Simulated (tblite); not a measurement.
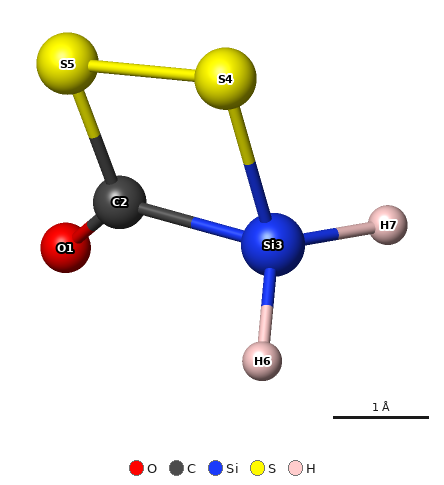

Fig. 1: The structure as given in the input (ball-and-stick view, seen at a tilt; atoms are numbered from 1 in the order of the input).

## CH₂OS₂Si: single-point calculation

CH₂OS₂Si, SMILES O=C1[SiH2]SS1, computed with IPEA1-xTB, R-SCC, GBSA solvent chcl3 (tblite 0.8.0).

The geometry comes from this level: GFN2-xTB.

**The input (job.py)**
```python
# IPEA1-xTB single point
import json
import numpy as np
from tblite.interface import Calculator
from tblite.interface import symbols_to_numbers

geometry = """
O     -1.395030    -1.581980    -0.694020
C     -0.476590    -0.968570    -0.242800
Si    -0.091090     0.911110    -0.034950
S      1.759680     0.198390     0.861190
S      0.994730    -1.713830     0.466980
H      0.152570     1.588350    -1.296860
H     -0.944270     1.566540     0.940450
"""
lines = [l.split() for l in geometry.strip().splitlines()]
symbols = [l[0] for l in lines]
numbers = np.array(symbols_to_numbers(symbols))
positions = np.array([l[1:4] for l in lines], float) / 0.5291772

calc = Calculator("IPEA1-xTB", numbers, positions, charge=0, uhf=0)
calc.set("temperature", 1000 * 3.166811563e-6)  # kB T in hartree
calc.add("gbsa-solvation", "chcl3")
res = calc.singlepoint()

print(f"Total energy: {res.get('energy'):.8f} Eh")
eps = np.atleast_2d(res.get("orbital-energies")) * 27.211386
occ = np.atleast_2d(res.get("orbital-occupations"))
filled = occ.sum(axis=0) if eps.shape[0] == 1 else occ[0]
homo = np.nonzero(filled > 0.5)[0].max()
print(f"HOMO {eps[0, homo]:.4f} eV")
if homo + 1 < eps.shape[1]:
    print(f"LUMO {eps[0, homo + 1]:.4f} eV, gap {eps[0, homo + 1] - eps[0, homo]:.4f} eV")
mu = res.get("dipole") * 2.541746
print(f"Dipole moment: {np.linalg.norm(mu):.4f} D, components " + " ".join(f"{c:.4f}" for c in mu))
q = res.get("charges")
print("Charges:", " ".join(f"{s}{i + 1}={c:+.4f}" for i, (s, c) in enumerate(zip(symbols, q))))
out = {k: np.asarray(res.get(k)).tolist() for k in ("energy", "gradient", "charges", "dipole", "orbital-energies", "orbital-occupations")}
out.update(symbols=symbols, positions=(positions * 0.529177210903).tolist())
json.dump(out, open("results.json", "w"))
```

Launch command:
```bash
python job.py
```

**The program's output**
```
------------------------------------------------------------
  cycle        total energy    energy error   density error
------------------------------------------------------------
      1     -17.44604739638  -1.7555850E+01   4.1024469E-01
      2     -17.51335328576  -6.7305889E-02   3.2222166E-01
      3     -17.64530600068  -1.3195271E-01   1.7984783E-01
      4     -17.69452991234  -4.9223912E-02   5.5270011E-02
      5     -17.70082898148  -6.2990691E-03   7.1267231E-03
      6     -17.70104462180  -2.1564032E-04   1.9300907E-03
      7     -17.70104927625  -4.6544546E-06   7.2982531E-04
      8     -17.70104945878  -1.8252825E-07   3.0899086E-04
      9     -17.70104975908  -3.0029904E-07   1.1407519E-04
     10     -17.70104979633  -3.7249940E-08   2.5721899E-05
     11     -17.70104979768  -1.3484325E-09   3.8756067E-06
------------------------------------------------------------

 total:                                   0.006 sec
Total energy: -17.70104980 Eh
HOMO -11.1049 eV
LUMO -8.0721 eV, gap 3.0328 eV
Dipole moment: 3.4679 D, components -0.0958 3.4666 -0.0091
Charges: O1=-0.2922 C2=+0.1476 Si3=+0.2615 S4=-0.1019 S5=-0.0239 H6=+0.0043 H7=+0.0045
```

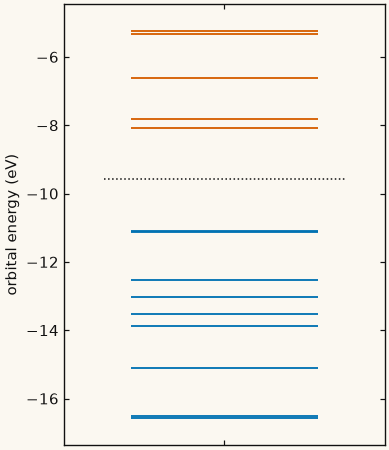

Fig. 2: Orbital energies near the frontier; the dotted line parts filled from empty levels, and levels within 0.02 eV of each other stand side by side. Highest filled −11.10 eV, lowest empty −8.07 eV, 3.03 eV apart.

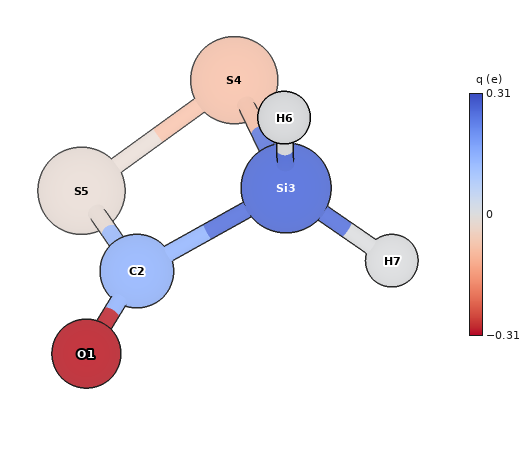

Fig. 3: Mulliken charges, as the colour of each atom (ball-and-stick view, seen at a tilt; atoms are numbered from 1 in the order of the input). By element: O −0.29, C +0.15, Si +0.26, S −0.10 to −0.02 and H 0.00 e.

**Key numbers**

| quantity | value |
| --- | --- |
| outcome | converged |
| total energy | −17.701050 hartree |
| basis functions | 41 |
| largest force | 1.765 eV/Å |
| HOMO | −11.10 eV |
| LUMO | −8.07 eV |
| dipole moment | 3.47 D |
| hardware | 1 thread of Intel Xeon (Sapphire Rapids), 64 GiB of memory available, shared host |
| peak memory | 0.11 GiB |

**Notes**

Settings chosen away from the usual ones: electronic_temperature.

Timing: the tblite run behind this (7 atoms in its input) took 0.14 s of wall time on one thread of Intel Xeon Platinum 8488C (Sapphire Rapids). The machine was shared with other jobs.
